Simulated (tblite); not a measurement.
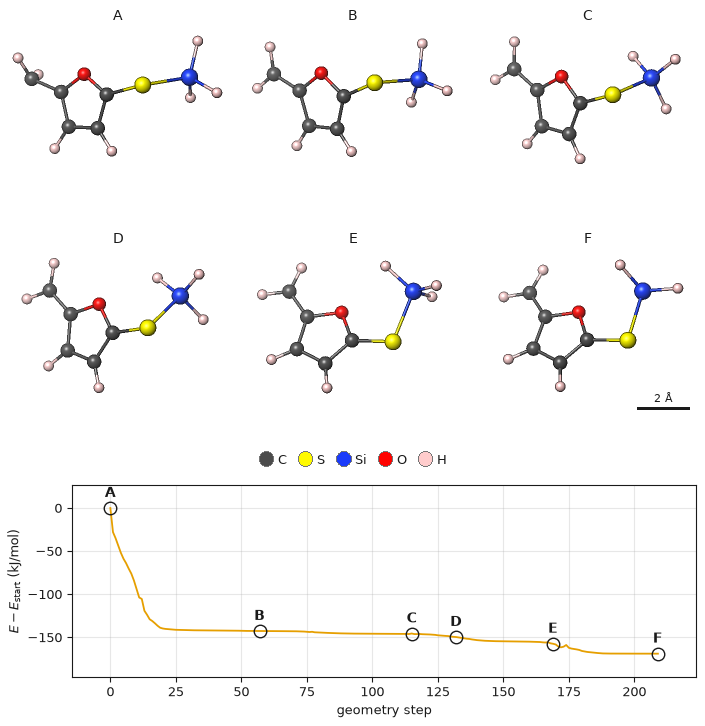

Frames of a relaxation of C₅H₇OSSi (multiplicity 2), marked on the history of the run. A ball-and-stick model, seen at a tilt.

Method: GFN2-xTB geometry optimisation, gas phase in tblite. 

Question: Describe the path.

Answer: Over 209 geometry steps the energy falls by 168.9 kJ/mol. The largest move after the best rigid fit is that of an H atom, 2.35 Å. Largest moves by element: H 2.35 Å, S 1.46 Å, O 1.16 Å, C 1.15 Å, Si 0.77 Å. Some distances before and after: O–Si 4.122 → 2.679 Å, C–C 1.463 → 1.358 Å, C–O 1.325 → 1.381 Å, C–O 1.312 → 1.356 Å. Bond angles that change, for instance: C–S–Si 114.1° → 94.6°, S–C–O 130.5° → 116.6°, C–C–S 122.9° → 132.4°. Among other motions, torsion angles change about C–S by about 90°, S–Si by about 35°. Cost: 1.4 s on 1 thread of Arm Neoverse V2 (shared host). From step 0 to 57: an H atom moves most (0.94 Å), energy −142.6 kJ/mol. From step 57 to 115: an H atom moves most (1.26 Å), energy −2.89 kJ/mol. From step 115 to 132: an H atom moves most (0.57 Å), energy −4.10 kJ/mol. From step 132 to 169: H atoms move most (1.06 Å), energy −7.79 kJ/mol. From step 169 to 209: an H atom moves most (1.03 Å), energy −11.5 kJ/mol.

```tsv
step	E − E(0), kJ/mol
0	0.00
1	-27.94
2	-35.05
3	-43.58
4	-51.85
5	-58.71
6	-63.94
7	-70.26
8	-76.07
9	-84.08
10	-93.74
20	-139.70
31	-141.74
41	-141.97
52	-142.51
62	-142.71
73	-143.12
83	-144.82
94	-145.66
104	-145.83
115	-145.52
125	-147.59
136	-151.56
146	-154.34
157	-154.81
167	-155.64
178	-163.98
188	-168.62
199	-168.86
209	-168.91
```
